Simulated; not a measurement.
# 4-layer 1T-MgBr2 (AA) in a perpendicular field

What dipole does a perpendicular field induce in the 4-layer 1T-MgBr2 (AA), and does the gap follow? A positive field points along +c.

Method: plane-wave DFT, PBE-D3(BJ), built-in PAW (set soft_1); PAW set soft_1.

### Step 1. Starting point

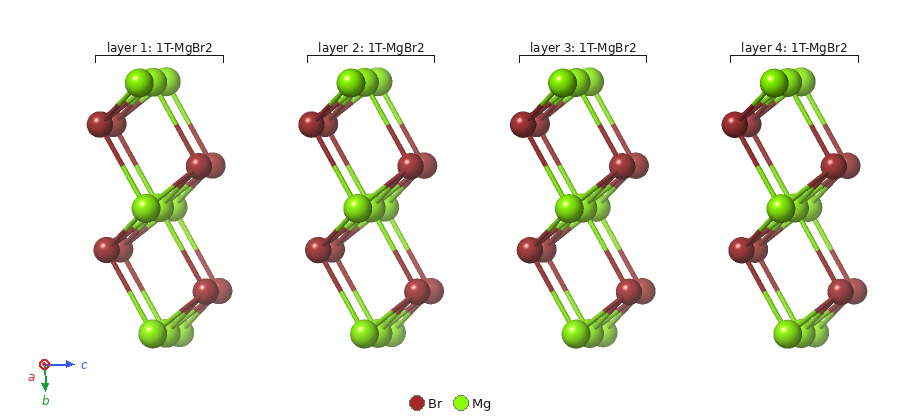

The cell as given, from the side, with the c axis across the page (bromine red, magnesium green). 2×2×1 cells are drawn. Some periodic images of atoms are drawn too.

The cell holds 12 atoms: 8 Br and 4 Mg. Cell: a = 3.880 Å, b = 3.880 Å, c = 70.005 Å, α = 90.0°, β = 90.0°, γ = 120.0°. Regions: layer 1: 1T-MgBr2, 3 atoms (2 Br and 1 Mg); layer 2: 1T-MgBr2, 3 atoms (2 Br and 1 Mg); layer 3: 1T-MgBr2, 3 atoms (2 Br and 1 Mg); layer 4: 1T-MgBr2, 3 atoms (2 Br and 1 Mg). Vacuum lies along c.

### Step 2. Relaxing the slab

The starting cell is a guess, so the in-plane lattice and the atoms are relaxed first, with the slab cut off from its images along the normal.

Contents of input.yaml:

```yaml
crystal:
  lattice:
    - [3.88, 0.0, 0.0]
    - [-1.94, 3.3601785667, 0.0]
    - [0.0, 0.0, 70.0048494535]
  atoms:
    - { symbol: Br, position: [0.6666666667, 0.3333333333, 0.3606892979] }
    - { symbol: Mg, position: [0.0, 0.0, 0.3783753038] }
    - { symbol: Br, position: [0.3333333333, 0.6666666667, 0.3960613098] }
    - { symbol: Br, position: [0.6666666667, 0.3333333333, 0.4417724287] }
    - { symbol: Mg, position: [0.0, 0.0, 0.4594584346] }
    - { symbol: Br, position: [0.3333333333, 0.6666666667, 0.4771444405] }
    - { symbol: Br, position: [0.6666666667, 0.3333333333, 0.5228555595] }
    - { symbol: Mg, position: [0.0, 0.0, 0.5405415654] }
    - { symbol: Br, position: [0.3333333333, 0.6666666667, 0.5582275713] }
    - { symbol: Br, position: [0.6666666667, 0.3333333333, 0.6039386902] }
    - { symbol: Mg, position: [0.0, 0.0, 0.6216246962] }
    - { symbol: Br, position: [0.3333333333, 0.6666666667, 0.6393107021] }
  periodic: [true, true, false]
kpoints:
  mp_grid: { grid: [12, 12, 1] }
hamiltonian:
  xc: pbe
  dispersion: d3bj
  pseudopotentials: { kind: paw, paw: { folder: soft_1 } }
scf:
  occupations: { method: fermi_dirac, width: 0.05 }
  convergence: { dr2_threshold: 1.0e-09 }
relax:
  f_tol: 0.004
  max_steps: 90
  cell: {}
output:
  write_potential: true
  write_density: true
  volumetric_format: npy
```

The run is started by

```console
dft run input.yaml --threads 4 --pin off --max-ram 12288MiB --backend cpu --events-out ev --progress --plain --runs-dir out
```

Numbers of over 12 decimals in the logs are rounded to 6 here.

Log:

```text
Warning: relax.cell: scf.convergence.dr2_threshold = 1e-9 eV is looser than the 1.37846086216e-10 eV advised for a relaxation that steers and ends on the stress (1e-10 eV for each atom of the cell: 12, times the square of relax.cell.stress_2d_tol = 0.05 N/m over 29.5 Å (the atoms' height at the walk's start and 5 Å past either face), 1.695e-2 GPa, over a crystal's default 0.05). What an SCF threshold leaves in a stress goes as its square root, and in the free energy as the threshold itself, and one threshold admits the most on a small cell: [figures from the program's tests cut] Set scf.convergence.dr2_threshold to 1.37846086216e-10 eV or tighter. [rest of the remark cut]
Engine: dft, aarch64-unknown-linux-gnu
Pseudopotentials: kind: paw
Pseudopotential: Br, paw, valence charge 7, recommended cutoff 420 eV (normal), soft_1/Br.paw
Pseudopotential: Mg, paw, valence charge 10, recommended cutoff 420 eV (normal), soft_1/Mg.paw
Functional definition: PBE
  parameter kappa = 0.804
  parameter beta = 0.066725
  exchange = pbe_x(kappa = kappa, mu = beta*pi^2/3)
  correlation = pbe_c(beta = beta)
Crystal: 12 atoms, lattice volume = 912.688 Å³
Basis set: ecut = 420 eV, 18065 PW (Γ), exchange–correlation on 54×54×960 points (8 copies of the dense FFT grid, shifted against one another)
Bands: 60, of which v1, the nominal top of the filled ones, is band 48 counted from 1 (47 counted from 0)
Symmetry: 12 space group operations
Space group: P-3m1 (ITA 164), of the structure as read, at distance tolerance 9.7e-5 Å
k-points: 19 of 144
Non-local potential: Br, projectors of the file, l = 0: 2, l = 1: 2, l = 2: 2
Non-local potential: Mg, projectors of the file, l = 0: 3, l = 1: 2, l = 2: 1
PAW form: soft (Blöchl's): semilocal exchange-correlation on the pseudo side does not see the compensation charge
PAW one-centre angular grid: Br, 110 points (default); XC on 64 Gauss nodes
PAW one-centre angular grid: Mg, 110 points (default); XC on 64 Gauss nodes
Initial density: superposition of atomic densities (neutral atoms: chi_scale 0, normalization atom)
Initial wavefunctions: pseudopotential atomic-orbital guess
Functional: x = pbe(κ = 0.804, μ = 0.219515), c = pbe(β = 0.066725)
iter 1 solved again at ethr=3.08e-3 eV; its pass at ethr=3.10e-3 eV (dr2=2.96e0 eV) is discarded
SCF iter   1: F=—  HF=-29980.749959 eV  |F-HF|=—  |Δ(HF+E_count)|=         —  Δρ=1.44e-2  dr2=2.95e0  ethr=3.08e-3  ⟨swp⟩=1.4  Hψ=9954  notcnv=0
preconditioner: auto → Resta (q_TF=auto, 1.874 Å⁻¹)  ε∞=1.7  [insulator: Δε(μ)=4.780 eV  Ē_g=12.174 eV  σ=0.050 eV  W_gap=1.00  n_scr=58 (ndim 8)  ℏωp=9.8 eV  f_vac=0.668  D(μ)=0.00/eV (n_scr^D=0)  ε∞_Penn≈1.7  vacuum switching on, ρ_ref=1.1e-2 e/Å³]
SCF iter   2: F=—  HF=-29979.920898 eV  |F-HF|=—  |Δ(HF+E_count)|=   8.29e-1  Δρ=6.12e-3  dr2=3.62e-1  ethr=3.07e-3  ⟨swp⟩=4.0  Hψ=2375  notcnv=0  defer=5
SCF iter   3: F=—  HF=-29979.903079 eV  |F-HF|=—  |Δ(HF+E_count)|=   1.78e-2  Δρ=1.77e-3  dr2=2.16e-2  ethr=3.77e-4  ⟨swp⟩=4.5  Hψ=2329  notcnv=0  defer=16
SCF iter   4: F=—  HF=-29979.911877 eV  |F-HF|=—  |Δ(HF+E_count)|=   8.80e-3  Δρ=1.44e-4  dr2=1.47e-4  ethr=2.25e-5  ⟨swp⟩=2.6  Hψ=2269  notcnv=0  defer=16
SCF iter   5: F=—  HF=-29979.912056 eV  |F-HF|=—  |Δ(HF+E_count)|=   1.79e-4  Δρ=4.01e-5  dr2=2.36e-5  ethr=1.53e-7  ⟨swp⟩=3.5  Hψ=2649  notcnv=0  defer=16
SCF iter   6: F=—  HF=-29979.911986 eV  |F-HF|=—  |Δ(HF+E_count)|=   7.00e-5  Δρ=1.67e-5  dr2=1.16e-5  ethr=2.46e-8  ⟨swp⟩=2.8  Hψ=2078  notcnv=0  defer=16
SCF iter   7: F=—  HF=-29979.911986 eV  |F-HF|=—  |Δ(HF+E_count)|=   3.08e-8  Δρ=4.54e-6  dr2=2.38e-7  ethr=1.21e-8  ⟨swp⟩=2.6  Hψ=1569  notcnv=0  defer=16
SCF iter   8: F=—  HF=-29979.912090 eV  |F-HF|=—  |Δ(HF+E_count)|=   1.05e-4  Δρ=1.60e-6  dr2=3.43e-8  ethr=2.48e-10  ⟨swp⟩=2.9  Hψ=2440  notcnv=0  defer=16
SCF iter   9: F=—  HF=-29979.912090 eV  |F-HF|=—  |Δ(HF+E_count)|=   9.34e-9  Δρ=5.89e-7  dr2=1.83e-9  ethr=3.58e-11  ⟨swp⟩=3.1  Hψ=2146  notcnv=0  defer=16
SCF iter  10: F=-29979.912090 eV  HF=-29979.912090 eV  |F-HF|=3.60e-10  |Δ(HF+E_count)|=   1.10e-9  Δρ=1.38e-7  dr2=6.21e-10  ethr=1.04e-12  ⟨swp⟩=10.5  Hψ=8067  notcnv=0
SCF 1 converged in 10 iterations: F = -29979.912090 eV  dr2 = 6.21e-10
  greatest PAW one-centre occupation: 1.000 electrons in one spin orbital (limit 2), on the Mg atom at site 7 (counted from 0), in its partial waves of l = 0
relax step   1: F+E_penalty+E_count = -29979.91209033 eV  Δ(F+E_penalty+E_count) = +0.000e0 eV  max|allowed force component| = 1.806e0 eV/Å  Δτ_max = 0.0000 Å  P = +12.827 N/m  Ω = 912.688 Å³  fix = [c, alpha, beta]  reactions: c +0.000 N/m  (10 SCF iters, accepted)
Crystal: 12 atoms, lattice volume = 916.726 Å³
Basis set: ecut = 420 eV, 18089 PW (Γ), exchange–correlation on 54×54×960 points (8 copies of the dense FFT grid, shifted against one another)
Initial density: handed on by an earlier stage of this run
Initial wavefunctions: those handed on with the density
iter 1 solved again at ethr=2.36e-4 eV; its pass at ethr=3.10e-3 eV (dr2=2.26e-1 eV) is discarded
SCF iter   1: F=—  HF=-29981.441032 eV  |F-HF|=—  |Δ(HF+E_count)|=         —  Δρ=3.41e-3  dr2=2.04e-1  ethr=2.36e-4  ⟨swp⟩=3.6  Hψ=7219  notcnv=0
preconditioner: auto → Resta (q_TF=auto, 1.873 Å⁻¹)  ε∞=1.7  [insulator: Δε(μ)=4.102 eV  Ē_g=11.487 eV  σ=0.050 eV  W_gap=1.00  n_scr=58 (ndim 8)  ℏωp=9.8 eV  f_vac=0.665  D(μ)=0.00/eV (n_scr^D=0)  ε∞_Penn≈1.7  vacuum switching on, ρ_ref=9.6e-3 e/Å³]
SCF iter   2: F=—  HF=-29981.388592 eV  |F-HF|=—  |Δ(HF+E_count)|=   5.24e-2  Δρ=1.52e-3  dr2=1.76e-2  ethr=2.13e-4  ⟨swp⟩=3.8  Hψ=2100  notcnv=0  defer=10
SCF iter   3: F=—  HF=-29981.387209 eV  |F-HF|=—  |Δ(HF+E_count)|=   1.38e-3  Δρ=5.72e-4  dr2=2.56e-3  ethr=1.83e-5  ⟨swp⟩=2.5  Hψ=1807  notcnv=0  defer=10
SCF iter   4: F=—  HF=-29981.387535 eV  |F-HF|=—  |Δ(HF+E_count)|=   3.26e-4  Δρ=9.23e-5  dr2=2.27e-4  ethr=2.67e-6  ⟨swp⟩=2.7  Hψ=1909  notcnv=0  defer=10
SCF iter   5: F=—  HF=-29981.387530 eV  |F-HF|=—  |Δ(HF+E_count)|=   4.54e-6  Δρ=3.91e-5  dr2=3.34e-5  ethr=2.37e-7  ⟨swp⟩=2.5  Hψ=1748  notcnv=0  defer=10
SCF iter   6: F=—  HF=-29981.387498 eV  |F-HF|=—  |Δ(HF+E_count)|=   3.24e-5  Δρ=1.27e-5  dr2=2.39e-6  ethr=3.48e-8  ⟨swp⟩=2.5  Hψ=1724  notcnv=0  defer=10
SCF iter   7: F=—  HF=-29981.387604 eV  |F-HF|=—  |Δ(HF+E_count)|=   1.06e-4  Δρ=3.32e-6  dr2=2.30e-7  ethr=2.49e-9  ⟨swp⟩=3.5  Hψ=2232  notcnv=0  defer=11
SCF iter   8: F=—  HF=-29981.387604 eV  |F-HF|=—  |Δ(HF+E_count)|=   3.67e-8  Δρ=8.47e-7  dr2=9.34e-9  ethr=2.40e-10  ⟨swp⟩=2.7  Hψ=1863  notcnv=0  defer=11
[...]
relax step   9: F+E_penalty+E_count = -29981.64273844 eV  Δ(F+E_penalty+E_count) = -1.203e-4 eV  max|allowed force component| = 8.757e-3 eV/Å  Δτ_max = 0.0255 Å  P = -0.007 N/m  Ω = 884.688 Å³  energy of the carried Pulay correction = +4.976e-4 eV  fix = [c, alpha, beta]  reactions: c -0.000 N/m  (7 SCF iters, accepted)
relax step  10: F+E_penalty+E_count = -29981.64276622 eV  Δ(F+E_penalty+E_count) = -2.778e-5 eV  max|allowed force component| = 8.375e-4 eV/Å  Δτ_max = 0.0055 Å  P = -0.003 N/m  Ω = 885.011 Å³  energy of the carried Pulay correction = +4.918e-4 eV  fix = [c, alpha, beta]  reactions: c -0.000 N/m  (7 SCF iters, accepted)
Initial wavefunctions: pseudopotential atomic-orbital guess (no wavefunctions were taken with the density)
iter 1 solved again at ethr=4.08e-7 eV; its pass at ethr=3.10e-3 eV (dr2=3.91e-4 eV) is discarded
SCF iter   1: F=—  HF=-29981.642291 eV  |F-HF|=—  |Δ(HF+E_count)|=         —  Δρ=9.77e-6  dr2=1.10e-7  ethr=4.08e-7  ⟨swp⟩=5.7  Hψ=13049  notcnv=0
eigensolver tolerance schedule: the retry pair's looser diagonalisation over-reported the residual by 3563.29 of it (diagonalisation noise at 0.88 of the residual, at the tolerance the schedule requests for it); recorded, not acted on — ethr = c·dr2/N_el stays at c = 1.0e-1
preconditioner: auto → Resta (q_TF=auto, 1.884 Å⁻¹)  ε∞=1.8  [insulator: Δε(μ)=4.549 eV  Ē_g=11.380 eV  σ=0.050 eV  W_gap=1.00  n_scr=40 (ndim 8)  ℏωp=10.0 eV  f_vac=0.637  D(μ)=0.00/eV (n_scr^D=0)  ε∞_Penn≈1.8  vacuum switching on, ρ_ref=9.4e-3 e/Å³]
SCF iter   2: F=—  HF=-29981.642312 eV  |F-HF|=—  |Δ(HF+E_count)|=   2.05e-5  Δρ=4.63e-6  dr2=3.75e-8  ethr=1.14e-10  ⟨swp⟩=4.4  Hψ=3521  notcnv=0
SCF iter   3: F=—  HF=-29981.642312 eV  |F-HF|=—  |Δ(HF+E_count)|=   1.22e-7  Δρ=2.10e-6  dr2=4.94e-9  ethr=3.91e-11  ⟨swp⟩=2.5  Hψ=1872  notcnv=0
iter 4 met the thresholds in force, and the SCF goes on: an eigenvalue changes by 2.23 meV, over its tolerance of 1.02 meV (output.eigenvalues, Limitations)
SCF iter   4: F=-29981.642312 eV  HF=-29981.642312 eV  |F-HF|=4.33e-10  |Δ(HF+E_count)|=   3.27e-8  Δρ=3.23e-7  dr2=2.99e-10  ethr=1.04e-12  ⟨swp⟩=17.9  Hψ=10131  notcnv=0
iter 5 met the thresholds in force, and the SCF goes on: an eigenvalue changes by 1.39 meV, over its tolerance of 1.02 meV (output.eigenvalues, Limitations)
SCF iter   5: F=-29981.642312 eV  HF=-29981.642312 eV  |F-HF|=5.78e-10  |Δ(HF+E_count)|=  9.97e-10  Δρ=7.75e-8  dr2=5.19e-11  ethr=1.00e-12  ⟨swp⟩=6.5  Hψ=6737  notcnv=0
Mixer restart at iter 5: flushing history
SCF iter   6: F=-29981.642312 eV  HF=-29981.642312 eV  |F-HF|=1.20e-10  |Δ(HF+E_count)|=  7.17e-10  Δρ=6.91e-8  dr2=1.78e-10  ethr=1.00e-12  ⟨swp⟩=7.3  Hψ=6784  notcnv=0
SCF 11 converged in 6 iterations: F = -29981.642312 eV  dr2 = 1.78e-10
relax step  11: F+E_penalty+E_count = -29981.64231183 eV  Δ(F+E_penalty+E_count) = +4.544e-4 eV  max|allowed force component| = 7.957e-4 eV/Å  Δτ_max = 0.0000 Å  P = -0.003 N/m  Ω = 885.011 Å³  fix = [c, alpha, beta]  reactions: c -0.000 N/m  stress off target by 2.70e-3 N/m on what of the cell is left free  SCF on the basis re-selected at this cell (its energy is not comparable with the rows above)  (6 SCF iters)
basis re-selected at this cell: Δ(F+E_penalty+E_count) = +4.544e-4 eV, ΔP = -0.000 N/m vs the last step (what re-selecting the basis moved, of the pressure what is left beyond the Pulay correction that the steps carried, after the strain that the cell walked since its last selection, with what the two solves' SCF thresholds leave and, on support functions, any second-order correction that the steps lacked; it is no m [...]
WARN: The output density's exchange-correlation potential varies sharply where the density is thin. Do not read a vacuum level from v_tot or v_xc, or from such a field of the output density. On a cell that repeats whose density bears no net charge and no dipole along the vacuum's axis use v_es (v_loc + v_h of the components); under efield.dipole_correction with no amplitude use v_es + v_field, which holds any externa [...]
SCF converged after 6 iterations
an eigenvalue changed by more than its tolerance at an iteration that met the thresholds in force, so the SCF went on 2 times, its first undamped step at iteration 5: the last check found none over its tolerance
Free energy (F): -29981.642312 eV
Harris-Foulkes:  -29981.642312 eV  (|F-HF|=1.20e-10)
Internal energy: -29981.642312 eV  (E = F + TS)
E sigma→0 (E₀):  -29981.642312 eV
Fermi energy:    -4.933325 eV
--- Per-component energies (eV) ---
  E_band       = -2558.869114
  E_kinetic    = 1341.456697
  E_local      = -620520.682900  (includes V_loc(G=0)·N_el)
  E_nonlocal   = 1192.231010
  E_hartree    = 308331.449989
  E_xc         = -1686.142526
  E_vxc        = -1014.021158  (∫ρ·V_xc dr)
  E_paw        = -19715.965398  (= ΣΔE_a)
  E_vpaw       = -220.749767  (= ΣTr[D̂ρ^β])
  E_aug_tail   = -0.000666  (compensation charges beyond the density's cutoff)
  E_ewald      = 301078.941346
  E_disp       = -2.929865  (pairwise vdW)
  E_smearing   = -0.000000  (= −TS)
  E_closure    = -0.000000  (closes the sum)
  Σ components = -29981.642312   (vs F -29981.642312, Δ=0.00e0)
--- Forces (eV/Å), atoms counted from 1 ---
  atom   1  Br    -0.00000000     0.00000000     0.00079570
  atom   2  Mg     0.00000000     0.00000000    -0.00003503
  atom   3  Br     0.00000000    -0.00000000    -0.00065231
  atom   4  Br    -0.00000000     0.00000000    -0.00041385
  atom   5  Mg     0.00000000     0.00000000     0.00003032
  atom   6  Br     0.00000000    -0.00000000     0.00016333
  atom   7  Br     0.00000000     0.00000000    -0.00016333
  atom   8  Mg     0.00000000    -0.00000000    -0.00003032
  atom   9  Br     0.00000000    -0.00000000     0.00041385
  atom  10  Br     0.00000000     0.00000000     0.00065231
  atom  11  Mg    -0.00000000    -0.00000000     0.00003503
  atom  12  Br    -0.00000000    -0.00000000    -0.00079570
  max |Σ_I F_I| component: 1.85e-17 eV/Å
--- 2D stress c σ (N/m, compression-positive) ---
       -0.002701       0.000000      -0.000000
        0.000000      -0.002701      -0.000000
       -0.000000      -0.000000      -0.000000
  P = ½ c Tr σ = -0.0027 N/m
--- Band table (eV; the first three rows and the last of 19) ---
  k-point 0: bands = [... 44 lower, -7.3336, -7.3226, -7.3226, -7.3131, -2.7392, -2.5044, -2.1509, -1.7896 (-1.7896°), ... 8 higher]
  k-point 1: bands = [... 44 lower, -7.3844, -7.3529, -7.3384, -7.2883, -2.4251, -2.2222, -1.9055, -1.5725 (-1.5725°), ... 8 higher]
  k-point 2: bands = [... 44 lower, -7.4601, -7.4198, -7.3978, -7.3401, -1.7469, -1.6252, -1.4227 (-1.4227°), -1.2032 (-1.2032°), ... 8 higher]
  k-point 18: bands = [... 44 lower, -7.9175, -7.9175, -7.7826, -7.7826, -1.2995, -1.1048, -0.8525, -0.6339, ... 8 higher]
  ° read free of the cell's end (the report's vacuum.weakly_bound_levels)
--- Relaxed structure (10 steps of the walk, 10 accepted, 1 SCFs on fresh bases) ---
  F+E_penalty+E_count = -29981.64231183 eV   max|allowed force component| = 7.957e-4 eV/Å   (the final SCF, on the basis selected at the relaxed cell)
  cell:  # Å, volume = 885.0111 Å³
    - [3.820718, 0, 0]
    - [-1.910359, 3.308839, 0]
    - [0, 0, 70.0048494535]
  atoms:
    - { symbol: Br, position: [0.666667, 0.333333, 0.343629] }
    - { symbol: Mg, position: [-8.72992940511375e-18, 0, 0.365301] }
    - { symbol: Br, position: [0.333333, 0.666667, 0.386907] }
    - { symbol: Br, position: [0.666667, 0.333333, 0.433556] }
    - { symbol: Mg, position: [-2.8806234272584337e-18, 0, 0.455144] }
    - { symbol: Br, position: [0.333333, 0.666667, 0.476730] }
    - { symbol: Br, position: [0.666667, 0.333333, 0.523270] }
    - { symbol: Mg, position: [2.880623427258438e-18, 0, 0.544856] }
    - { symbol: Br, position: [0.333333, 0.666667, 0.566444] }
    - { symbol: Br, position: [0.666667, 0.333333, 0.613093] }
    - { symbol: Mg, position: [8.729929405113686e-18, 0, 0.634699] }
    - { symbol: Br, position: [0.333333, 0.666667, 0.656371] }
```

Wall time 3.9 min (4 threads of Arm Neoverse V1, shared host); peak memory 2 GiB; 15 min of CPU time.

Relaxation path:

| step | energy less that of the first step (eV) | largest force component (eV/Å) | volume (Å³) |
| --- | --- | --- | --- |
| 1 | 0.0000 | 1.8059 | 912.69 |
| 2 | -1.4755 | 0.3623 | 916.73 |
| 3 | -1.5775 | 0.1617 | 913.74 |
| 4 | -1.6461 | 0.0727 | 903.61 |
| 5 | -1.6924 | 0.0753 | 894.23 |
| 6 | -1.7117 | 0.0734 | 887.14 |
| 7 | -1.7296 | 0.0115 | 883.61 |
| 8 | -1.7305 | 0.0112 | 885.47 |
| 9 | -1.7306 | 0.0088 | 884.69 |
| 10 | -1.7307 | 0.0008 | 885.01 |
| 11* | -1.7302 | 0.0008 | 885.01 |

Relaxation steps marked * repeat the geometry before them on a plane-wave basis chosen anew for their cell, so energy and pressure can jump there.

The run keeps the 12 symmetry operations that it works with, so distortions that break them were not tested.

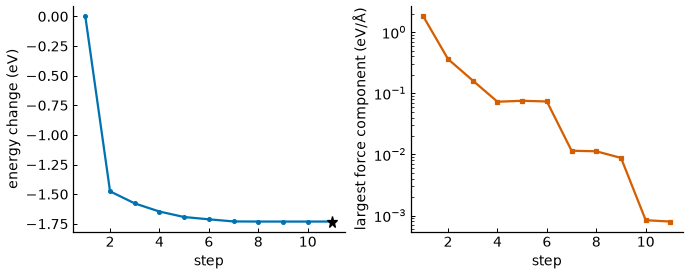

Energy and largest force along the relaxation. Stars mark steps on a basis chosen anew.

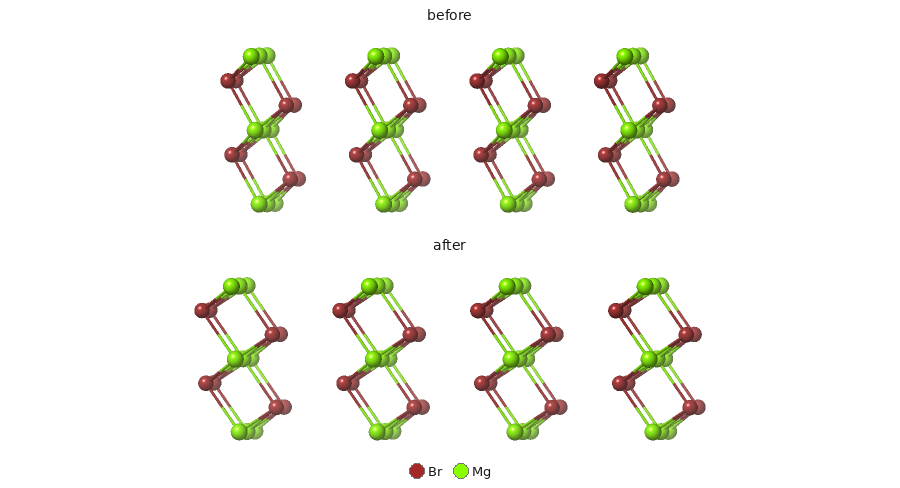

Before and after, at one scale.

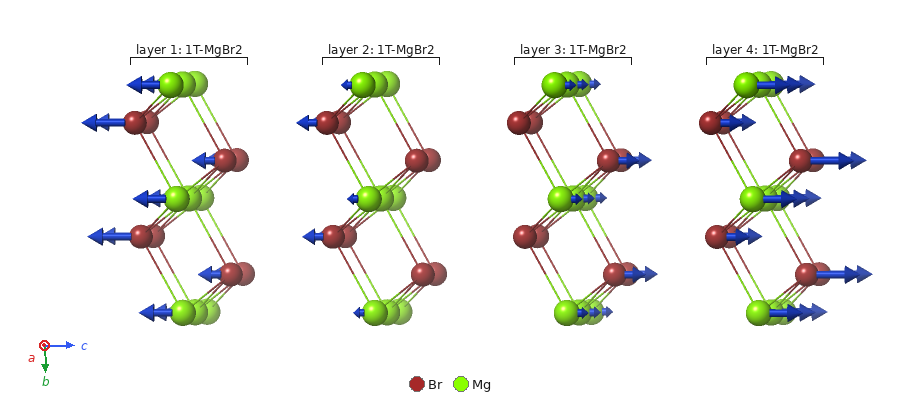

Displacements in the relaxation, exaggerated, measured against the changing cell; the longest in the cell stands for 1.19 Å. 2×2×1 cells are drawn. Some periodic images of atoms are drawn too.

```
cell as run  before  after  change
      a (Å)   3.880  3.821  -1.5 %
      b (Å)   3.880  3.821  -1.5 %
```

The atoms that moved most (Å, along periodic axes as changes of fractional coordinates times the final cell, across vacuum about the mean position):

```csv
atom,dx,dy,dz,length
Br1,0.000,0.000,-1.194,1.194
Br12,0.000,0.000,1.194,1.194
Mg11,0.000,0.000,0.915,0.915
Mg2,0.000,0.000,-0.915,0.915
Br10,0.000,0.000,0.641,0.641
Br3,0.000,0.000,-0.641,0.641
Br9,0.000,0.000,0.575,0.575
Br4,0.000,0.000,-0.575,0.575
```

Final coordinates:

```cif
data_structure
_symmetry_space_group_name_H-M 'P 1'
_symmetry_Int_Tables_number 1
_cell_length_a 3.8207
_cell_length_b 3.8207
_cell_length_c 70.0048
_cell_angle_alpha 90.000
_cell_angle_beta 90.000
_cell_angle_gamma 120.000
_cell_volume 885.01
loop_
_atom_site_label
_atom_site_type_symbol
_atom_site_fract_x
_atom_site_fract_y
_atom_site_fract_z
_atom_site_occupancy
Br1 Br 0.66667 0.33333 0.34363 1
Mg2 Mg 0.00000 0.00000 0.36530 1
Br3 Br 0.33333 0.66667 0.38691 1
Br4 Br 0.66667 0.33333 0.43356 1
Mg5 Mg 0.00000 0.00000 0.45514 1
Br6 Br 0.33333 0.66667 0.47673 1
Br7 Br 0.66667 0.33333 0.52327 1
Mg8 Mg 0.00000 0.00000 0.54486 1
Br9 Br 0.33333 0.66667 0.56644 1
Br10 Br 0.66667 0.33333 0.61309 1
Mg11 Mg 0.00000 0.00000 0.63470 1
Br12 Br 0.33333 0.66667 0.65637 1
```

Numbers from this step:

```yaml
gap_on_the_k_mesh: 4.549 eV
```

The lattice constant a goes from 3.880 to 3.821 Å.

[end of part 1 of 3]

[Logs are printed without paths, hosts, clocks, repeated set-up lines and the standing remarks that a program may print on its own settings, such as how far it seeks lower states.]

[Hosts, paths, dates, database ids (printed as entryN), source tags and the programs' standing remarks are cut or masked in the printed files.]

[Maps of the electrostatic potential energy from the program leave out the sawtooth potential of an applied field or a dipole correction, so their vacuum need not be flat; planar profiles and work functions include it.]
